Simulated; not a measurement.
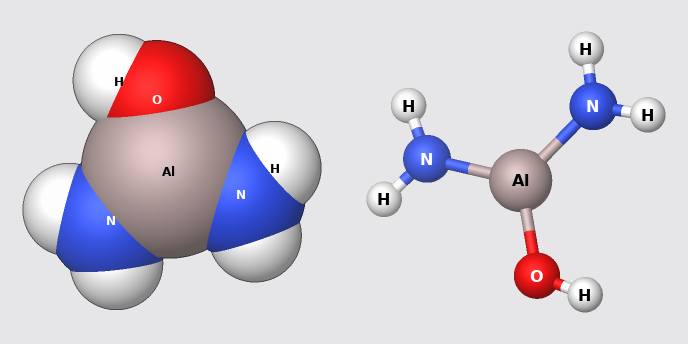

Both panels show the same species.

The geometry was computed by an optimisation with PBE0-D4/def2-TZVP.

> Count the atoms of each element.

AlH₅N₂O, 9 atoms: 1 aluminium, 5 hydrogen, 2 nitrogen and 1 oxygen.

> Count the bonded pairs by element.

4 N–H, 2 Al–N, 1 Al–O, 1 O–H.

> Give a SMILES string for it.

[NH2][Al]([NH2])[OH]

> Give the symmetry (Schoenflies symbol).

Cs.

> How many sets of symmetry-equivalent atoms are there?

9: 1 N, 1 Al, 1 N, 1 O, 1 H, 1 H, 1 H, 1 H, 1 H.

The parts below concern this one geometry. Atoms keep their numbers from picture to picture.

Geometry

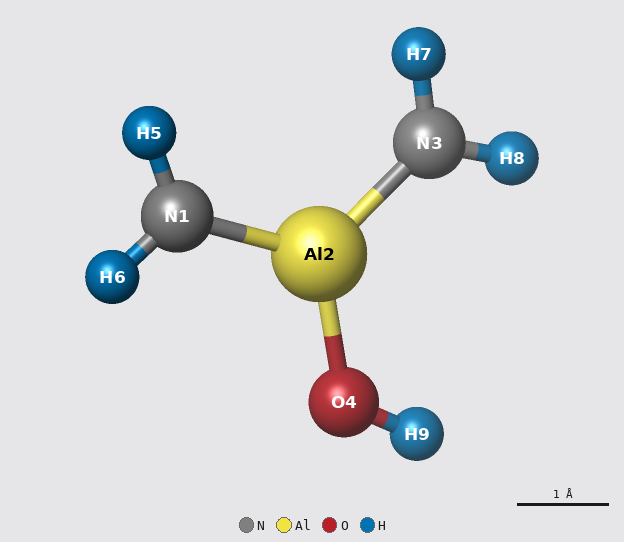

Numbered structure.

> Describe the coordination of atom 2.

Al2 has 3 neighbours (N1 at 1.76, N3 at 1.77, O4 at 1.70 Å); the arrangement is trigonal planar.

> Describe the coordination of atom 1.

N1 has 3 neighbours (Al2 at 1.76, H5 at 1.01, H6 at 1.01 Å); the arrangement is trigonal planar.

> What is the geometry at O4?

O4 has 2 neighbours (Al2 at 1.70, H9 at 0.95 Å); the arrangement is bent.

> How are the neighbours of atom 3 arranged?

N3 has 3 neighbours (Al2 at 1.77, H7 at 1.01, H8 at 1.01 Å); the arrangement is trigonal planar.

Vibrations

Harmonic vibrations computed with RKS PBE0-D4/def2-TZVP at a stationary point of the same level.

> How many vibrational modes are there, and where do they lie?

21 modes: 118, 196, 219, 277, 287, 297, 333, 357, 578, 638, 685, 691, 892, 920, 1563, 1574, 3621, 3626, 3709, 3717, 3987 cm⁻¹.

Levels of theory compared

Program: an electronic-structure code.

At this fixed geometry, give HOMO–LUMO gap (eV) at these levels: BLYP-D4/def2-TZVPP; CAM-B3LYP-D4/def2-TZVPP; PBE0-D4/def2-TZVPP; SPW92 (LDA)/def2-TZVPP; r2SCANh-D4/def2-TZVPP; ωB97M-V/def2-SVP; ωB97M-V/def2-TZVPP.

| level | HOMO–LUMO gap (eV) |
| --- | --- |
| BLYP-D4/def2-TZVPP | 4.58 |
| CAM-B3LYP-D4/def2-TZVPP | 9.21 |
| PBE0-D4/def2-TZVPP | 6.97 |
| SPW92 (LDA)/def2-TZVPP | 4.73 |
| r2SCANh-D4/def2-TZVPP | 6.37 |
| ωB97M-V/def2-SVP | 10.93 |
| ωB97M-V/def2-TZVPP | 10.82 |

Dipole moment

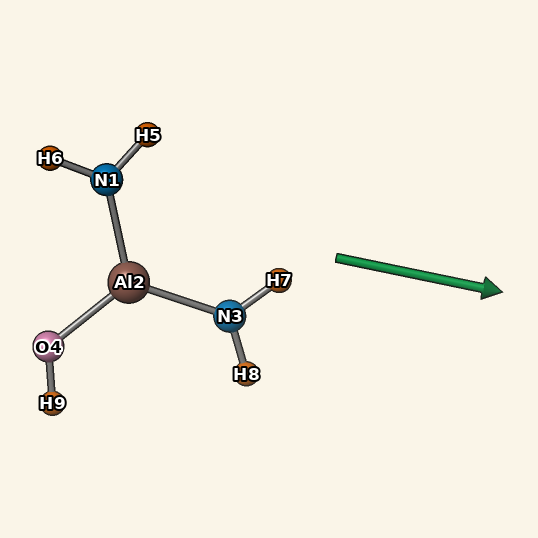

The arrow beside the molecule shows the direction of the dipole moment, from the negative to the positive end (its length means nothing). Level of theory: RKS ωB97M-V/def2-TZVPP.

> Estimate the dipole moment.

1.52 D; it points from the side of H6 to the side of H7 (the outermost atoms at the two ends).

Timing: 9 timed runs behind this (inputs of 9 atoms) took 1.2 s to 2.7 min of wall time each (median 3.6 s), on 2 threads (processor not recorded). For example: BLYP-D4/def2-TZVPP single point, 1.9 s; PBE0-D4/def2-TZVPP single point, 2.6 s; wB97M-V/def2-SVP single point, 3.6 s; r2SCANh-D4/def2-TZVPP single point, 4.1 s; PBE0-D4/def2-TZVP relaxation, 29 s; PBE0-D4/def2-TZVP vibrational analysis, 2.7 min. Launch command: `dft run in.yaml --threads 2 --pin off --events-out ev --progress --plain --max-ram 32768MiB --backend cpu`. This isn't a like-for-like benchmark. The program was a development build.
